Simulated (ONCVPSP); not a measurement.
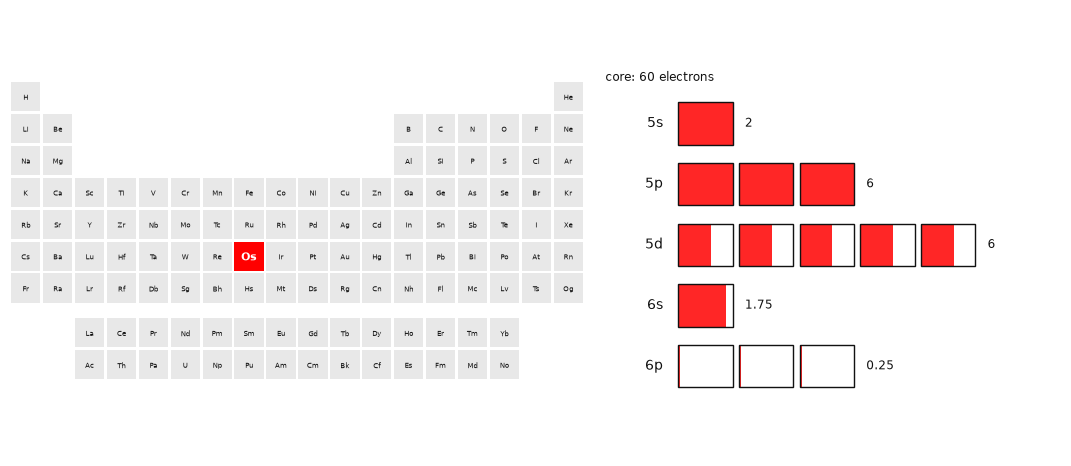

Fig. 1: Left, the place of osmium in the periodic table; right, the valence shells of the reference configuration: a box for each of the 2l + 1 orbitals, shaded by the share of the shell that is filled, with the electron count at the right.

Os: pseudopotential generation

Osmium (Os, Z = 76), core [Kr] 4d10 4f14, reference valence 5s2 5p6 5d6 6s1.75 6p0.25, valence charge 16. Computed at this level: ONCV potential, LDA (Perdew-Zunger), scalar-relativistic, made with ONCVPSP 4.0.1.

## Input file
```
# ATOM AND REFERENCE CONFIGURATION
# atsym  z   nc   nv     iexc    psfile
  Os 76.00   10    5        3      upf
#
#   n    l    f
    1    0    2.00
    2    0    2.00
    2    1    6.00
    3    0    2.00
    3    1    6.00
    3    2   10.00
    4    0    2.00
    4    1    6.00
    4    2   10.00
    4    3   14.00
    5    0    2.00
    5    1    6.00
    5    2    6.00
    6    0    1.75
    6    1    0.25
#
# PSEUDOPOTENTIAL AND OPTIMIZATION
# lmax
    3
#
#   l,   rc,      ep,       ncon, nbas, qcut
    0    1.95    0.00    5    9    8.00
    1    1.55    0.00    5    9    8.60
    2    1.90    0.00    4    8    8.70
    3    1.65    0.02    4    8    6.60
#
# LOCAL POTENTIAL
# lloc, lpopt,  rc(5),   dvloc0
    4    3    1.00    0.00
#
# VANDERBILT-KLEINMAN-BYLANDER PROJECTORs
# l, nproj, debl
    0    2    3.50
    1    2    0.40
    2    1    1.10
    3    1    2.50
#
# MODEL CORE CHARGE
# icmod, fcfact, rcfact
    1    0.30    0.00
#
# LOG DERIVATIVE ANALYSIS
# epsh1, epsh2, depsh
   -5.00    5.00    0.04
#
# OUTPUT GRID
# rlmax, drl
    6.00    0.01
#
# TEST CONFIGURATIONS
# ncnf
    4
# nvcnf
#   n    l    f
    5
    5    0    2.00
    5    1    6.00
    5    2    6.00
    6    0    2.00
    6    1    0.00
#
    5
    5    0    2.00
    5    1    6.00
    5    2    6.00
    6    0    1.00
    6    1    0.00
#
    5
    5    0    2.00
    5    1    6.00
    5    2    6.00
    6    0    0.00
    6    1    0.00
#
    5
    5    0    2.00
    5    1    6.00
    5    2    6.50
    6    0    1.50
    6    1    0.00
#
```

Launched with:
```bash
oncvpsp.x < Os.dat > Os.out
```

## The program's output (extracts)
```
ONCVPSP  (Optimized Norm-Conservinng Vanderbilt PSeudopotential)
scalar-relativistic version 4.0.1

#   n    l    f        energy (Ha)
    1    0    2.00    -2.7128471E+03
    2    0    2.00    -4.7252772E+02
    2    1    6.00    -4.1158824E+02
    3    0    2.00    -1.0996135E+02
    3    1    6.00    -9.2072261E+01
    3    2   10.00    -7.2061273E+01
    4    0    2.00    -2.3194501E+01
    4    1    6.00    -1.7325197E+01
    4    2   10.00    -1.0039864E+01
    4    3   14.00    -1.9392925E+00
    5    0    2.00    -3.3922227E+00
    5    1    6.00    -1.8934846E+00
    5    2    6.00    -2.5356532E-01
    6    0    1.75    -2.4686987E-01
    6    1    0.25    -6.1056973E-02

Reference configufation results
  iterations    26
  all-electron total energy (Ha)   -1.72439774D+04

Begin loop to  construct optimized pseudo wave functions
and semi-local pseudopoentials for all angular momenta

Calculating optimized projector #   1

 for l=   0

    Fraction of norm inside rc  0.989827
    Optimizing pswf for qcut=   8.00 a_B^-1,  ecut=  31.97 Ha
    Residual kinetic energy error=  2.16D-07 Ha

    Energy error per electron        Cutoff
         Ha          eV             Ha
         0.01000     0.27211       15.61
         0.00100     0.02721       20.71
         0.00010     0.00272       24.72
         0.00001     0.00027       27.64

Calculating optimized projector #   2

 for l=   0

    Fraction of norm inside rc  0.153087
    Optimizing pswf for qcut=   8.00 a_B^-1,  ecut=  31.97 Ha
    Residual kinetic energy error=  3.01D-07 Ha

    Energy error per electron        Cutoff
         Ha          eV             Ha
         0.01000     0.27211       12.60
         0.00100     0.02721       19.25
         0.00010     0.00272       24.03
         0.00001     0.00027       27.58

Calculating optimized projector #   1

 for l=   1

    Fraction of norm inside rc  0.838871
    Optimizing pswf for qcut=   8.61 a_B^-1,  ecut=  37.08 Ha
    Residual kinetic energy error=  4.39D-05 Ha

    Energy error per electron        Cutoff
         Ha          eV             Ha
         0.01000     0.27211       22.30
         0.00100     0.02721       29.44
         0.00010     0.00272       34.93
         0.00001     0.00027       93.73

Calculating optimized projector #   2

 for l=   1

    Fraction of norm inside rc  0.022026
    Optimizing pswf for qcut=   8.61 a_B^-1,  ecut=  37.08 Ha
    Residual kinetic energy error=  4.65D-06 Ha

    Energy error per electron        Cutoff
         Ha          eV             Ha
         0.01000     0.27211        6.95
         0.00100     0.02721       21.85
         0.00010     0.00272       29.72
         0.00001     0.00027       35.31

Calculating optimized projector #   1

 for l=   2

    Fraction of norm inside rc  0.630284
    Optimizing pswf for qcut=   8.70 a_B^-1,  ecut=  37.85 Ha
    Residual kinetic energy error=  6.33D-09 Ha

    Energy error per electron        Cutoff
         Ha          eV             Ha
         0.01000     0.27211       13.44
         0.00100     0.02721       18.14
         0.00010     0.00272       22.33
         0.00001     0.00027       26.07

   Wellstate for l =  3  n =  5
     eigenvalue =   0.0200
     asymptotic potential =   0.5200
     half-point radius =110.1402

Calculating optimized projector #   1

 for l=   3

    Fraction of norm inside rc  0.000000
    Optimizing pswf for qcut=   6.60 a_B^-1,  ecut=  21.76 Ha
    Residual kinetic energy error=  1.21D-02 Ha

    Energy error per electron        Cutoff
         Ha          eV             Ha
         0.01000     0.27211       50.81

Construct Vanderbilt / Kleinmman-Bylander projectors

B matrix Hermiticity error, ll=   0
   1   2    4.8797E-04

  Orthonormal projector coefficients  1.3989E+01  2.2933E+00

B matrix Hermiticity error, ll=   1
   1   2    1.5487E-04

  Orthonormal projector coefficients  1.2660E+01  1.9349E+00

Model core correction analysis
  based on d2Exc/dn_idn_j

d2excae - all-electron derivatives

   -2.618007D-02   -2.313627D-02   -1.157442D-02   -1.735397D-03
   -6.855124D-04
   -2.313629D-02   -2.284240D-02   -1.391408D-02   -2.125995D-03
   -6.350081D-04
   -1.157475D-02   -1.391464D-02   -1.201655D-02   -2.680199D-03
   -4.704088D-04
   -1.735411D-03   -2.126009D-03   -2.680111D-03   -1.184363D-03
   -1.846529D-04
   -6.855238D-04   -6.350168D-04   -4.704137D-04   -1.846553D-04
   -4.071512D-05

d2excps - pseudofunction derivatives with no core correction

   -4.898960D-02   -3.443726D-02   -1.513438D-02   -3.720881D-03
   -1.221393D-03
   -3.443880D-02   -3.179068D-02   -1.735393D-02   -2.938013D-03
   -9.933684D-04
   -1.513515D-02   -1.735400D-02   -1.347728D-02   -2.949042D-03
   -5.970286D-04
   -3.721450D-03   -2.937936D-03   -2.948992D-03   -1.380172D-03
   -2.263240D-04
   -1.221503D-03   -9.933952D-04   -5.970377D-04   -2.263266D-04
   -5.670656D-05

rms 2nd derivative error    6.057082E-03

Polynomial model core charge

d2excps - pseudofunction derivatives with core correction

   -2.532662D-02   -2.250637D-02   -1.143561D-02   -1.810299D-03
   -6.935740D-04
   -2.250632D-02   -2.366331D-02   -1.441372D-02   -2.109990D-03
   -6.706523D-04
   -1.143563D-02   -1.441378D-02   -1.219656D-02   -2.688529D-03
   -4.922296D-04
   -1.810308D-03   -2.110003D-03   -2.688594D-03   -1.195722D-03
   -1.852824D-04
   -6.935822D-04   -6.706610D-04   -4.922415D-04   -1.852848D-04
   -4.237888D-05

rms 2nd derivative error    3.335472E-04

Pseudoatom total energy  -92.469496

Diagnostic tests using Vanderbilt-Kleinman-Bylander pseudopotentials
  1 or more projectors used as specified by nproj input data

   l    rcore       rmatch      e in        delta e   norm test  slope test

   0   1.9593038   2.0187925  -3.3922227   0.0000024   1.0002491   1.0002225
   0   1.9593038   2.0187925  -0.2468699   0.0000011   1.0000317   1.0000242

   1   1.5516028   1.5987128  -1.8934846  -0.0000055   1.0001794   1.0001938
   1   1.5516028   1.5987128  -0.0610570   0.0000032   1.0000776   1.0000661

   2   1.9015681   1.9593038  -0.2535653  -0.0000012   0.9999998   1.0000073

   3   1.6571367   1.7074509   0.0200000   0.0000292   1.0000048   1.0000048

 Testing for bound ghosts
   n   l    E NL Schr. Eq   E Basis Diag.   E Cutoff

   1   0       -3.392220       -3.392218     91.80
   2   0       -0.246869       -0.233016     91.80

   2   1       -1.893490       -1.893474    164.53
   3   1       -0.061054        0.126536    164.53

   3   2       -0.253567       -0.251672     71.37

       3                       -4.807138    106.19  WARNING - GHOST(-)

 Testing for highly-localized positive-energy ghosts
       l    <radius>/rc     E Basis Diag.   E Cutoff

       0        0.558824        4.098044     91.80  WARNING - GHOST(+)

       3        0.908490       27.500007    106.19  WARNING - GHOST(+)

Test configuration 0

   n   l     f        eae           eps        diff
   1   0  2.0000-2712.84710323
   2   0  2.0000 -472.52771962
   2   1  6.0000 -411.58824293
   3   0  2.0000 -109.96134981
   3   1  6.0000  -92.07226053
   3   2 10.0000  -72.06127281
   4   0  2.0000  -23.19450120
   4   1  6.0000  -17.32519678
   4   2 10.0000  -10.03986439
   4   3 14.0000   -1.93929253
   5   0  2.0000   -3.39222271   -3.39222031    2.40D-06
   5   1  6.0000   -1.89348457   -1.89349005   -5.47D-06
   5   2  6.0000   -0.25356532   -0.25356656   -1.24D-06
   6   0  1.7500   -0.24686987   -0.24686880    1.06D-06
   6   1  0.2500   -0.06105697   -0.06105377    3.20D-06

    Total energies and differences
      AE_ref= -1.72439774D+04  AE_tst= -1.72439774D+04  dif=  0.00D+00
      PS_ref= -9.24694955D+01  PS_tst= -9.24694955D+01  dif= -5.68D-14
      PSP excitation error=  5.68D-14

Test configuration 1

   n   l     f        eae           eps        diff
   1   0  2.0000-2712.82970514
   2   0  2.0000 -472.51060786
   2   1  6.0000 -411.57113392
   3   0  2.0000 -109.94414595
   3   1  6.0000  -92.05505863
   3   2 10.0000  -72.04409809
   4   0  2.0000  -23.17725545
   4   1  6.0000  -17.30795417
   4   2 10.0000  -10.02263448
   4   3 14.0000   -1.92206259
   5   0  2.0000   -3.37494616   -3.37470179    2.44D-04
   5   1  6.0000   -1.87615943   -1.87612737    3.21D-05
   5   2  6.0000   -0.23750573   -0.23752811   -2.24D-05
   6   0  2.0000   -0.23470828   -0.23468959    1.87D-05

    Total energies and differences
      AE_ref= -1.72439774D+04  AE_tst= -1.72440235D+04  dif= -4.61D-02
      PS_ref= -9.24694955D+01  PS_tst= -9.25156077D+01  dif= -4.61D-02
      PSP excitation error=  1.10D-05

Test configuration 2

   n   l     f        eae           eps        diff
   1   0  2.0000-2713.12939780
   2   0  2.0000 -472.80811662
   2   1  6.0000 -411.86871153
   3   0  2.0000 -110.24202858
   3   1  6.0000  -92.35294196
   3   2 10.0000  -72.34179874
   4   0  2.0000  -23.47531465
   4   1  6.0000  -17.60599624
   4   2 10.0000  -10.32059418
   4   3 14.0000   -2.22001958
   5   0  2.0000   -3.67322101   -3.67404829   -8.27D-04
   5   1  6.0000   -2.17506651   -2.17519114   -1.25D-04
   5   2  6.0000   -0.52928552   -0.52921698    6.85D-05
   6   0  1.0000   -0.49520394   -0.49529464   -9.07D-05

    Total energies and differences
      AE_ref= -1.72439774D+04  AE_tst= -1.72436610D+04  dif=  3.16D-01
      PS_ref= -9.24694955D+01  PS_tst= -9.21529750D+01  dif=  3.17D-01
      PSP excitation error= -1.41D-04

Test configuration 3

   n   l     f        eae           eps        diff
   1   0  2.0000-2713.46908768
   2   0  2.0000 -473.14482938
   2   1  6.0000 -412.20552692
   3   0  2.0000 -110.57891699
   3   1  6.0000  -92.68983235
   3   2 10.0000  -72.67849090
   4   0  2.0000  -23.81230005
   4   1  6.0000  -17.94294923
   4   2 10.0000  -10.65742098
   4   3 14.0000   -2.55670723
   5   0  2.0000   -4.00939393   -4.01196813   -2.57D-03
   5   1  6.0000   -2.51111155   -2.51159472   -4.83D-04
   5   2  6.0000   -0.85361647   -0.85349537    1.21D-04

    Total energies and differences
      AE_ref= -1.72439774D+04  AE_tst= -1.72430259D+04  dif=  9.52D-01
      PS_ref= -9.24694955D+01  PS_tst= -9.15174083D+01  dif=  9.52D-01
      PSP excitation error= -5.49D-04

Test configuration 4

   n   l     f        eae           eps        diff
   1   0  2.0000-2712.78513856
   2   0  2.0000 -472.46402226
   2   1  6.0000 -411.52461583
   3   0  2.0000 -109.89816878
   3   1  6.0000  -92.00908218
   3   2 10.0000  -71.99791120
   4   0  2.0000  -23.13142902
   4   1  6.0000  -17.26210155
   4   2 10.0000   -9.97670037
   4   3 14.0000   -1.87627706
   5   0  2.0000   -3.33065517   -3.33121243   -5.57D-04
   5   1  6.0000   -1.83460238   -1.83468630   -8.39D-05
   5   2  6.5000   -0.20821579   -0.20818009    3.57D-05
   6   0  1.5000   -0.22173627   -0.22179952   -6.33D-05

    Total energies and differences
      AE_ref= -1.72439774D+04  AE_tst= -1.72440208D+04  dif= -4.34D-02
      PS_ref= -9.24694955D+01  PS_tst= -9.25128484D+01  dif= -4.34D-02
      PSP excitation error= -7.25D-05
```

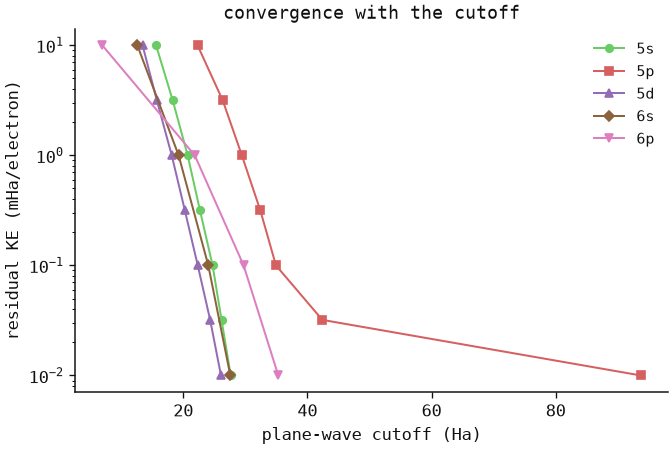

Fig. 2: Residual kinetic energy of the pseudo-waves (the first of each channel, and further valence shells) beyond the plane-wave cutoff, as the generator prints it.

- Cutoffs for 1 mHa per electron: 5p: 29 Ha; 6p: 22 Ha; 5s: 21 Ha; 6s: 19 Ha; 5d: 18 Ha.
- Cutoffs for the occupied states: 29 Ha for 1 mHa and 35 Ha for 0.1 mHa per electron. The first is set by 5p.
- Hardest wave at 1 mHa per electron: 5p, with rc = 1.55 bohr and qcut = 8.6 1/bohr. The optimisation minimises, but can't always remove, the kinetic energy above qcut²/2 = 37.0 Ha, and a larger rc would as a rule soften the wave at some cost in transferability. The potential isn't sound: its ghost test gives GHOST(-) flagged for f at -130.8 eV; GHOST(+) flagged for s at 111.5 eV (flags above 300 eV left out).

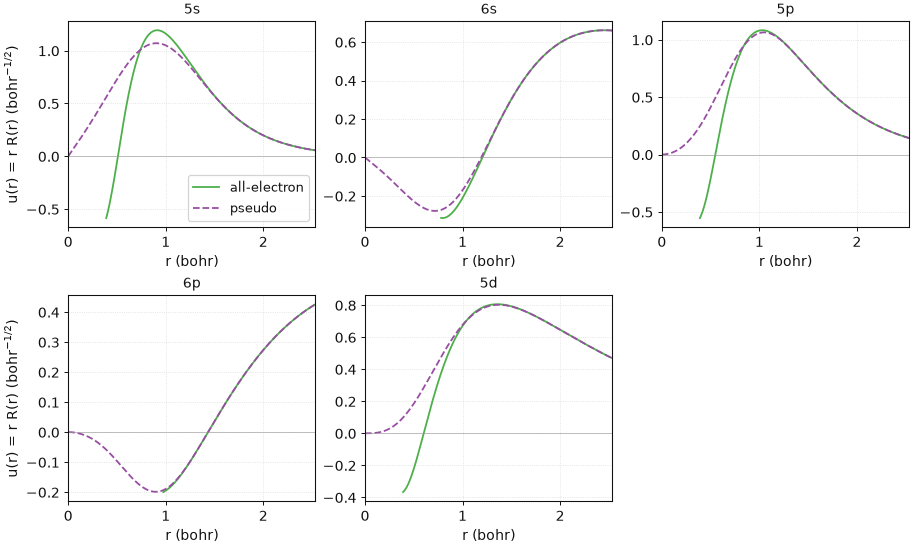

Fig. 3: Partial waves u(r) = r R(r), all-electron (solid) and pseudo (dashed). The innermost oscillations of some all-electron curves aren't drawn. Reference configuration 5s2 5p6 5d6 6s1.75 6p0.25.

- Matching radii: 5s at 1.95 bohr; 6s at 1.95 bohr; 5p at 1.55 bohr; 6p at 1.55 bohr; 5d at 1.90 bohr. The curves merge smoothly, so the plot gives these only roughly.
- Nodes of the pseudo-waves: 5s has no node; 6s has a node at about 1.2 bohr; 5p has no node; 6p has a node at about 1.4 bohr; 5d has no node. A node in 6s and 6p is expected, since a lower shell of the same l is also in the valence and the two must stay orthogonal.
- Cutoffs needed: 29 Ha (loose) and 35 Ha (tight), as the cutoffs at which the residual kinetic energy of the hardest occupied pseudo-wave falls to 1 and 0.1 mHa per electron.

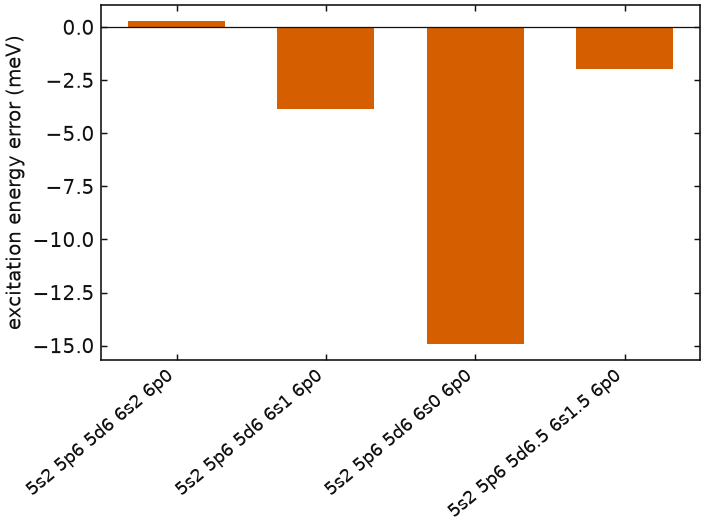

Fig. 4: Errors, all-electron minus pseudo, of the energies of valence configurations relative to the unpolarised reference 5s2 5p6 5d6 6s1.75 6p0.25.

- Worst configuration: 5s2 5p6 5d6 6s0 6p0 (charge +2): the error is -15 meV on an all-electron energy of +25.89 eV relative to the reference, or 0.058 %.
- Configurations within 10 meV and within 50 meV: 3 and 4 of 4.

## Summary

- outcome: generated, with a ghost state
- cutoffs needed: 29 Ha and 35 Ha (the cutoffs at which the residual kinetic energy of the hardest occupied pseudo-wave falls to 1 and 0.1 mHa per electron); the channels without a valence shell are harder: f doesn't reach 1 mHa in the generator's table
- ghost test: GHOST(-) flagged for f at -130.8 eV; GHOST(+) flagged for s at 111.5 eV (flags above 300 eV left out)
- largest excitation error: -15 meV (all-electron minus pseudo) for 5s2 5p6 5d6 6s0 6p0, out of 4 test configurations
- rms error of d²Exc/dni dnj: 6.06 mHa without and 0.33 mHa with the model core
- clearest signs, in the scattering phases, of states that the all-electron atom lacks: s near 4.1 Ha
- range over which the phases arctan(r R′/R) at the test radius agree within 0.05 rad (a looser test near the poles than one of phase shifts): s: up to about 3.8 Ha; p: over the whole range computed; d: up to about 2.1 Ha; f: not judged, the stored energies step over a narrow level
- hardware: 1 CPU thread, shared host
- wall time: 5.1 s

## Remarks

The potential has a bound ghost state, so it can't be used as it stands.
